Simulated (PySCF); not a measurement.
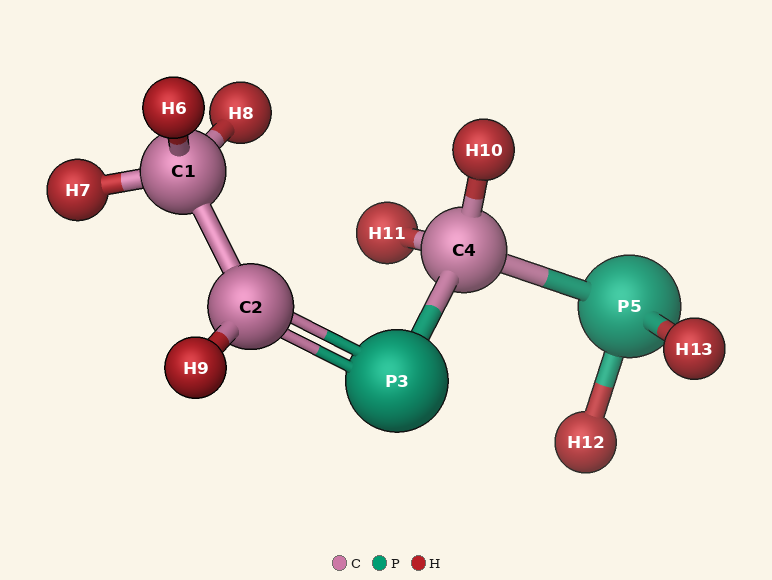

Computed geometry: GFN2-xTB optimisation. No frequency run is at hand to confirm it as a minimum. Method: B3LYP/pcJ-1 indirect spin-spin coupling, non-relativistic, gas phase (PySCF 2.14.0). Isotopes: 13C, 1H, 31P.

Give the spin–spin coupling constants of these pairs, with the number of bonds between them: P3/C4, C4/P5, P5/H12, P5/H13, P3/H10, P3/H9, P5/H11, P3/H13, P3/H12.

```json
{"pair": "P3, C4", "bonds apart": "1", "J (Hz)": "−80.1"}
{"pair": "C4, P5", "bonds apart": "1", "J (Hz)": "−15.8"}
{"pair": "P5, H12", "bonds apart": "1", "J (Hz)": "187.8"}
{"pair": "P5, H13", "bonds apart": "1", "J (Hz)": "187.8"}
{"pair": "P3, H10", "bonds apart": "2", "J (Hz)": "−5.4"}
{"pair": "P3, H9", "bonds apart": "2", "J (Hz)": "39.7"}
{"pair": "P5, H11", "bonds apart": "2", "J (Hz)": "13.8"}
{"pair": "P3, H13", "bonds apart": "3", "J (Hz)": "12.9"}
{"pair": "P3, H12", "bonds apart": "3", "J (Hz)": "12.8"}
```

The geometry is semi-empirical. Around P such bond lengths and angles can be off by a tenth of an ångström or more and by several degrees, and values that hang on the shape move with them.

Run time: the B3LYP/pcJ-1 indirect spin-spin coupling run behind this (13 atoms in its input) took 88 s of wall time on one thread (processor not recorded).
